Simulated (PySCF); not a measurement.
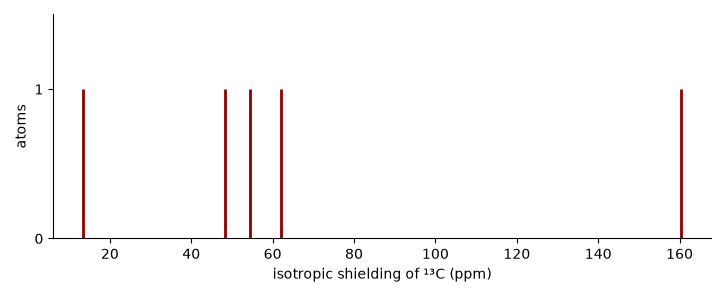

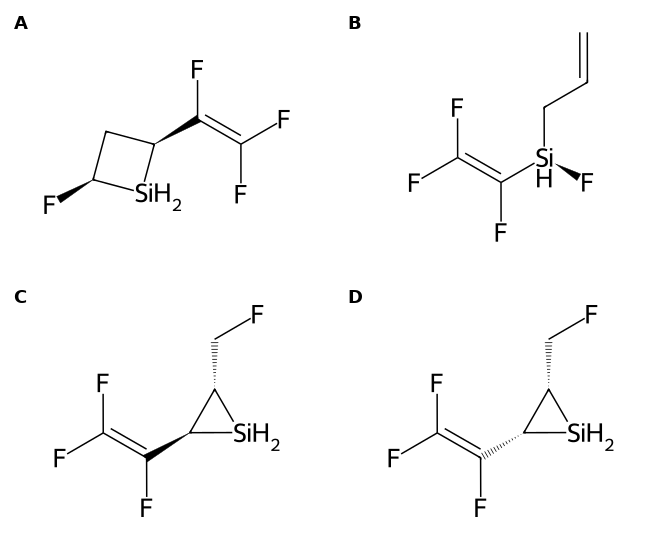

The sticks are computed shieldings of one of the molecules, for one fixed geometry (GFN2-xTB) with near-equal lines merged to their mean. Low shielding means a high chemical shift. Method: GIAO PBE0/pcSseg-1 NMR shielding, non-relativistic, gas phase (PySCF 2.14.0).

Match the spectrum to a structure.

Answer. B, `C=CC[Si@@H](F)C(F)=C(F)F`. Its 5 C atoms give lines at 13.4, 48.2, 54.4, 62.1, 160.4 ppm.

The geometry is semi-empirical. Around Si such bond lengths and angles can be off by a tenth of an ångström or more and by several degrees, and values that hang on the shape move with them.

Time and hardware: 4 timed runs behind this (PBE0/pcSseg-1 NMR shielding; inputs of 16 atoms) took 71 to 83 s of wall time each, on one thread of Arm Neoverse N1. The hosts were shared with other jobs, which can slow a run.
